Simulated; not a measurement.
System: Ti2IN, space group R-3m, 4 atoms in the cell.

```cif
data_structure
_symmetry_space_group_name_H-M 'P 1'
_symmetry_Int_Tables_number 1
_cell_length_a 3.5136
_cell_length_b 3.5136
_cell_length_c 7.0408
_cell_angle_alpha 104.449
_cell_angle_beta 90.000
_cell_angle_gamma 120.000
_cell_volume 72.08
loop_
_atom_site_label
_atom_site_type_symbol
_atom_site_fract_x
_atom_site_fract_y
_atom_site_fract_z
_atom_site_occupancy
I1 I 0.00000 0.00000 0.00000 1
Ti1 Ti 0.22397 0.44794 0.67191 1
Ti2 Ti 0.77603 0.55206 0.32809 1
N1 N 0.50000 0.00000 0.50000 1
```

Level of theory: DFT with PBE, PAW plane waves, no spin polarisation, 9×9×9 k mesh, 420 eV cutoff, Methfessel-Paxton smearing of 0.02 eV.

Predict the main features of the band structure. The path is Γ–T–H2–H0–L–Γ–S0–S2–F–Γ.

A metal: bands cross the Fermi level along this path. The last band that the electron count would fill rises to 0.06 eV above the Fermi level between H0 and L, leaving holes there, and the next band dips to 0.31 eV below it at Γ, holding electrons: an overlap of 0.37 eV, small enough to call it a semimetal. At S0 the nearest levels lie 0.38 eV below and 0.08 eV above the Fermi level.

The structure was built from a prototype or by substitution, so it need not be a known phase. The atoms aren't at rest in this cell (largest force 3.0 eV/Å), so the relaxed material can differ. The cell is at −17 GPa in this functional.

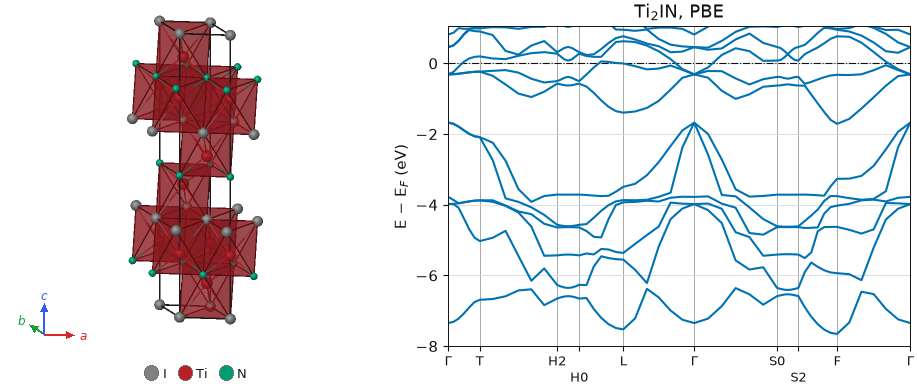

Band structure, beside the structure. Energies are counted from the Fermi level. The path runs straight from each named point to the next. The path has few k points, so lines between them are rough.

Cost: the run behind this (4 atoms in its input) took 32 s (wall time) on one thread (processor not recorded). The program was a development build.
